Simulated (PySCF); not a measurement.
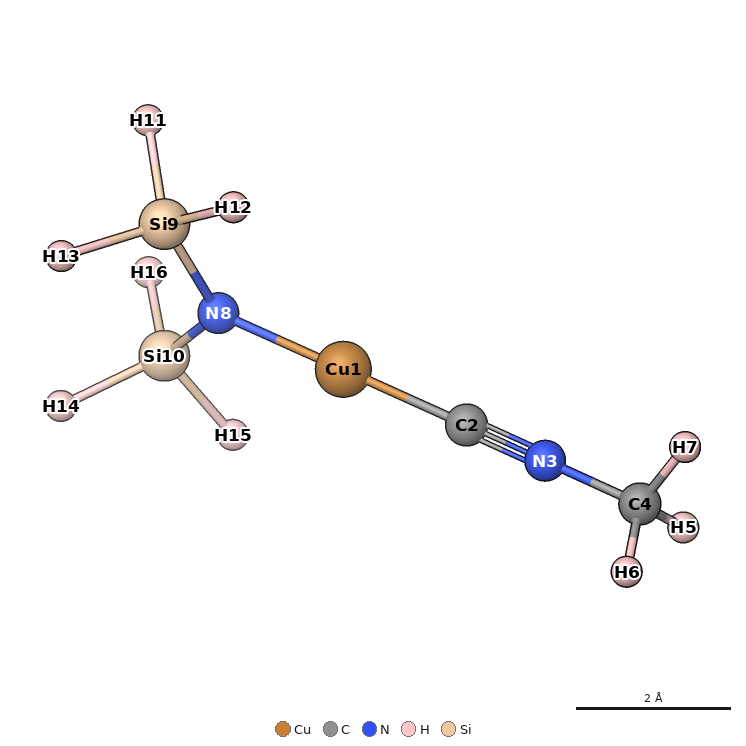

Orthographic view. Atoms fade into the background with distance from the viewer. The species is neutral and a spin singlet. The geometry was computed by an optimisation with PBE0-D3(BJ)/def2-SVP. No frequency run is at hand to confirm it as a minimum.

List the bonded neighbours of every atom.

Cu1: C2, N8
C2: Cu1, N3
N3: C2, C4
C4: N3, H5, H6, H7
N8: Cu1, Si9, Si10
Si9: N8, H11, H12, H13
Si10: N8, H14, H15, H16
(terminal hydrogens appear only as neighbours)

Time and hardware: the PBE0-D3(BJ)/def2-SVP geometry optimisation behind this (16 atoms in its input) took 4.7 min of wall time on one thread of AMD EPYC, with a peak memory of 0.73 GiB. The host was shared with other jobs.
